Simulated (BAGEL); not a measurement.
**A workflow on GeSiH3ClO (SMILES Cl[SiH]1[O][GeH2]1)**

Aim: the energy (HF/def2-SVP), then the energy (NEVPT2(2,2)/def2-SVP) of GeSiH3ClO. 

The results are computed with BAGEL 1.2.2.

2 further runs of the same task are left out: 2 set aside as unsound or not needed.

## 1. The molecule

The species is GeSiH3ClO (7 atoms), meant as a singlet with charge 0. As SMILES, `Cl[SiH]1[O][GeH2]1`. The Ge4–H7 distance was set to 2.455 Å, away from the relaxed value. At this shape a bond of the SMILES string is far longer than usual.

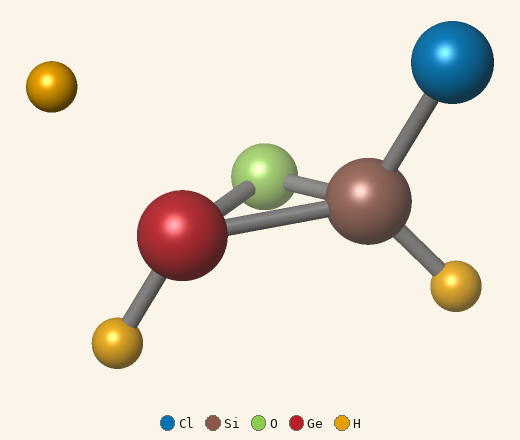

Viewed from a chosen angle; chlorine blue, silicon brown, oxygen green, germanium red, hydrogen amber.

## 2. A single-point energy at HF/def2-SVP (density fitting with svp-jkfit) (run 1)

The input, job.json:

```json
{ "bagel": [

{
  "title": "molecule",
  "basis": "svp",
  "df_basis": "svp-jkfit",
  "angstrom": "true",
  "geometry": [
    { "atom": "Cl", "xyz": [       0.147112,      -2.823407,       0.345752 ] },
    { "atom": "Si", "xyz": [      -1.068888,      -1.372807,      -0.411748 ] },
    { "atom": "O", "xyz": [      -0.399788,      -0.321407,      -1.467348 ] },
    { "atom": "Ge", "xyz": [      -0.754788,       0.818293,       0.016952 ] },
    { "atom": "H", "xyz": [      -2.337588,      -2.026507,      -0.794348 ] },
    { "atom": "H", "xyz": [      -1.699788,       1.939493,      -0.438148 ] },
    { "atom": "H", "xyz": [       1.377500,       1.710600,       0.843500 ] }
  ]
},

{
  "title": "hf"
},

{
  "title": "print",
  "file": "orbitals.molden",
  "orbitals": "true"
}

]}
```

On the command line:

```sh
$ BAGEL_NUM_THREADS=1 BAGEL job.json > job.out
```

The program printed:

```text
* using 1 threads per process

  ===============================================================
  ===============================================================

  *** Geometry ***

  { "atom" : "Cl", "xyz" : [      0.278001,     -5.335466,      0.653377 ] },
  { "atom" : "Si", "xyz" : [     -2.019906,     -2.594229,     -0.778091 ] },
  { "atom" : "O", "xyz" : [     -0.755490,     -0.607371,     -2.772886 ] },
  { "atom" : "Ge", "xyz" : [     -1.426343,      1.546350,      0.032035 ] },
  { "atom" : "H", "xyz" : [     -4.417401,     -3.829543,     -1.501100 ] },
  { "atom" : "H", "xyz" : [     -3.212134,      3.665111,     -0.827980 ] },
  { "atom" : "H", "xyz" : [      2.603098,      3.232566,      1.593984 ] },

  Number of auxiliary basis functions:      653

  Since a DF basis is specified, we compute 2- and 3-index integrals:
    o Being stored without compression. Storage requirement is 0.049 GB

  Number of basis functions:       97
  Number of electrons      :       74

    * METHOD: MOLECULE                             0.46

  *** RHF ***

  === Nuclear Repulsion ===
   417.1625258372

      * DIIS with orbital gradients will be used.

  === RHF iteration (svp) ===
      0      -2899.55269571          0.01701864           0.25
      1      -2899.60925513          0.01682280           0.16
      2      -2899.78663423          0.00124482           0.16
      3      -2899.78895844          0.00049598           0.16
      4      -2899.78929102          0.00012065           0.17
      5      -2899.78933525          0.00004392           0.16
      6      -2899.78934212          0.00001705           0.18
      7      -2899.78934287          0.00000812           0.16
      8      -2899.78934296          0.00000333           0.16
      9      -2899.78934297          0.00000095           0.16
     10      -2899.78934298          0.00000034           0.16
     11      -2899.78934298          0.00000015           0.16
     12      -2899.78934298          0.00000007           0.16
     13      -2899.78934298          0.00000003           0.16
     14      -2899.78934298          0.00000002           0.16
     15      -2899.78934298          0.00000001           0.19
    * SCF iteration converged.

    * Permanent dipole moment:
           (    1.201475,    -0.056606,    -0.414448) a.u.

    * METHOD: HF                                   3.10

    * METHOD: PRINT                                0.04

  ===============================================================
```

It took 4.2 s on 1 thread of AMD EPYC 7R43 (Zen 3), shared host; peak memory 0.2 GiB.

## 3. A single-point energy at NEVPT2(2,2)/def2-SVP (density fitting with svp-jkfit) (run 2)

The input, input.json:

```json
{ "bagel" : [

{
  "title" : "molecule",
  "basis" : "svp",
  "df_basis" : "svp-jkfit",
  "angstrom" : true,
  "geometry" : [
    { "atom" : "Cl", "xyz" : [    0.147112,   -2.823407,    0.345752 ] },
    { "atom" : "Si", "xyz" : [   -1.068888,   -1.372807,   -0.411748 ] },
    { "atom" : "O", "xyz" : [   -0.399788,   -0.321407,   -1.467348 ] },
    { "atom" : "Ge", "xyz" : [   -0.754788,    0.818293,    0.016952 ] },
    { "atom" : "H", "xyz" : [   -2.337588,   -2.026507,   -0.794348 ] },
    { "atom" : "H", "xyz" : [   -1.699788,    1.939493,   -0.438148 ] },
    { "atom" : "H", "xyz" : [    1.377500,    1.710600,    0.843500 ] }
  ]
},
{
  "title" : "hf"
},
{
  "title" : "nevpt2",
  "nstate" : 1,
  "nact" : 2,
  "nclosed" : 36,
  "active" : [37, 38],
  "maxiter" : 200,
  "natocc" : true,
  "ncore" : 20
},
{
  "title" : "print",
  "file" : "orbitals.molden",
  "orbitals" : true
}

]}
```

On the command line:

```sh
$ BAGEL_NUM_THREADS=1 BAGEL input.json > input.out
```

The program printed:

```text
* using 1 threads per process

  ===============================================================
  ===============================================================

  *** Geometry ***

  { "atom" : "Cl", "xyz" : [      0.278001,     -5.335466,      0.653377 ] },
  { "atom" : "Si", "xyz" : [     -2.019906,     -2.594229,     -0.778091 ] },
  { "atom" : "O", "xyz" : [     -0.755490,     -0.607371,     -2.772886 ] },
  { "atom" : "Ge", "xyz" : [     -1.426343,      1.546350,      0.032035 ] },
  { "atom" : "H", "xyz" : [     -4.417401,     -3.829543,     -1.501100 ] },
  { "atom" : "H", "xyz" : [     -3.212134,      3.665111,     -0.827980 ] },
  { "atom" : "H", "xyz" : [      2.603098,      3.232566,      1.593984 ] },

  Number of auxiliary basis functions:      653

  Since a DF basis is specified, we compute 2- and 3-index integrals:
    o Being stored without compression. Storage requirement is 0.049 GB

  Number of basis functions:       97
  Number of electrons      :       74

    * METHOD: MOLECULE                             0.46

  *** RHF ***

  === Nuclear Repulsion ===
   417.1625258372

      * DIIS with orbital gradients will be used.

  === RHF iteration (svp) ===
      0      -2899.55269571          0.01701864           0.20
      1      -2899.60925513          0.01682280           0.17
      2      -2899.78663423          0.00124482           0.17
      3      -2899.78895844          0.00049598           0.17
      4      -2899.78929102          0.00012065           0.16
      5      -2899.78933525          0.00004392           0.17
      6      -2899.78934212          0.00001705           0.16
      7      -2899.78934287          0.00000812           0.22
      8      -2899.78934296          0.00000333           0.18
      9      -2899.78934297          0.00000095           0.16
     10      -2899.78934298          0.00000034           0.16
     11      -2899.78934298          0.00000015           0.16
     12      -2899.78934298          0.00000007           0.16
     13      -2899.78934298          0.00000003           0.16
     14      -2899.78934298          0.00000002           0.16
     15      -2899.78934298          0.00000001           0.16
    * SCF iteration converged.

    * Permanent dipole moment:
           (    1.201475,    -0.056606,    -0.414448) a.u.

    * METHOD: HF                                   3.07

    * freezing 20 orbitals
  ---------------------------
      CASSCF calculation
  ---------------------------

    ==== Active orbitals : =====
         Orbital 37
         Orbital 38
    ============================

    * nstate   :      1
    * nclosed  :     36
    * nact     :      2
    * nvirt    :     59
  === CASSCF iteration (svp) ===

    * Using the second-order algorithm

      0  0     -2899.80066729     1.41e-03      0.03

      1  0     -2899.82183608     2.35e-03      0.76

      2  0     -2899.83040358     4.96e-04      0.78

      3  0     -2899.83074703     1.66e-04      0.81

      4  0     -2899.83077045     4.96e-05      0.81

      5  0     -2899.83077228     1.41e-05      0.81

      6  0     -2899.83077243     3.98e-06      0.79

      7  0     -2899.83077244     1.12e-06      0.83

      8  0     -2899.83077244     3.14e-07      0.77

      9  0     -2899.83077244     8.82e-08      0.78

     10  0     -2899.83077244     2.47e-08      0.74

     11  0     -2899.83077244     6.94e-09      0.71

    * Second-order optimization converged. *

     guess   0:   closed 1.                   open ..

  === FCI iteration ===

      0  0     -2899.78659085     6.97e-02      0.00
      1  0     -2899.83072421     2.11e-03      0.00
      2  0 *   -2899.83077244     3.35e-16      0.00

     * ci vector, state   0, <S^2> = 0.0000
       2.     0.9531985418
       .2    -0.3023450677

  === DF-NEVPT2 calculation ===

    * 3-index integral transformation done
    * assembly done

      NEVPT2 correlation energy:   -0.6203747121      0.23

          (+0)     -0.5822518323
          (+0)'    -0.0050264446
          (+1)     -0.0120257512
          (+1)'    -0.0000000000
          (+2)     -0.0003512568
          (-1)     -0.0177300458
          (-1)'     0.0000000000
          (-2)     -0.0029893814

      NEVPT2 total energy:       -2900.4511471505

    * METHOD: NEVPT2                               9.51

    * METHOD: PRINT                                0.04

  ===============================================================
```

Run time: 14 s. Hardware: 1 thread of AMD EPYC 7R43 (Zen 3), shared host; peak memory 0.22 GiB.

## 4. Summary of results

| quantity | value |
| --- | --- |
| run 1, HF/def2-SVP: total energy | -2899.78934 Eh |
| run 1, HF/def2-SVP: dipole moment | 3.23 D |
| run 1, HF/def2-SVP: HOMO energy | -9.53 eV |
| run 1, HF/def2-SVP: LUMO energy | 0.20 eV |
| run 1, HF/def2-SVP: HOMO–LUMO gap | 9.73 eV |
| run 2, NEVPT2(2,2)/def2-SVP: total energy | -2900.45115 Eh |

What this shows: One bond (run 1, HF/def2-SVP) is far stretched, which a spin-restricted single reference describes badly; a broken-symmetry solution may lie lower.
